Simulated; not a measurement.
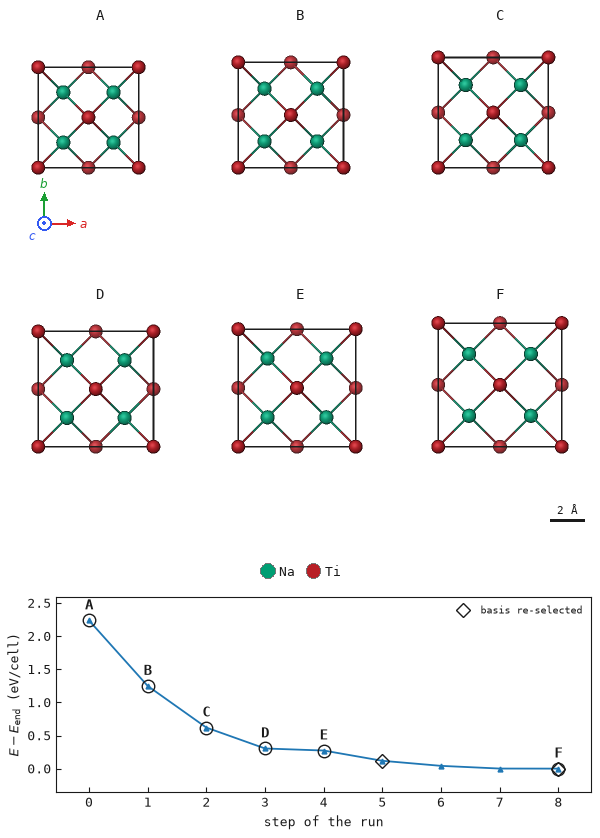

Frames of a relaxation of crystalline Na₂Ti (built on the fluorite_225 type) (coarse preliminary run), marked on the history of the run. A ball-and-stick model of the conventional cell (4 times the calculation's cell), seen along the c axis. Lengths and directions refer to the drawn axes.

Case: fluorite type (Fm-3m, No. 225).

Computed with DFT PBE, scalar-relativistic, plane waves, PAW. Settings: plane-wave cutoff 420 eV; k-point mesh 6 × 6 × 6; occupations gaussian; smearing width 0.1 eV; no spin polarisation; cell and atoms relaxed; force threshold 0.04 eV/Å; at most 70 steps.

What happens along the run?

Answer. The atoms keep their places relative to the cell (all moves are under 0.005 Å). The drawn cell changes as follows: a = b = c 6.029 → 7.418 Å (+23.0 %); the volume changes by +86.3 %. Some distances before and after: Na–Na 3.014 → 3.709 Å, Na–Ti 2.611 → 3.212 Å. The space group stays Fm-3m (No. 225). Over 6 accepted moves (8 points after the start) the energy falls by 2.237 eV per cell of the calculation. All forces vanish by symmetry, so only the cell relaxes. The pressure goes from 24.19 to 0.23 GPa. The SCF was repeated twice at an unchanged geometry on a basis and grid sized afresh for the cell, which shifted the energy by 0.155 eV per cell of the calculation at most. Energy changes below include the shifts from bases selected anew. From step 0 to 1: volume +15.3 %, energy −0.989 eV per cell of the calculation. From step 1 to 2: volume +14.6 %, energy −0.629 eV per cell of the calculation. From step 2 to 3: volume +14.3 %, energy −0.315 eV per cell of the calculation. From step 3 to 4: volume +6.1 %, energy −31.2 meV per cell of the calculation. From step 4 to 8: volume +16.3 %, energy −0.273 eV per cell of the calculation.

The PBE cell relaxation behind this (3 atoms in its input) took 7.7 s (wall time) on one thread of Intel Xeon 6975P-C (Granite Rapids), with a peak memory of 0.42 GiB. Launch command: `dft run input.yaml --threads 1 --pin off --max-ram 2560MiB --backend cpu --events-out ev --progress --plain --runs-dir out`. The host was shared, and the program was a development build.
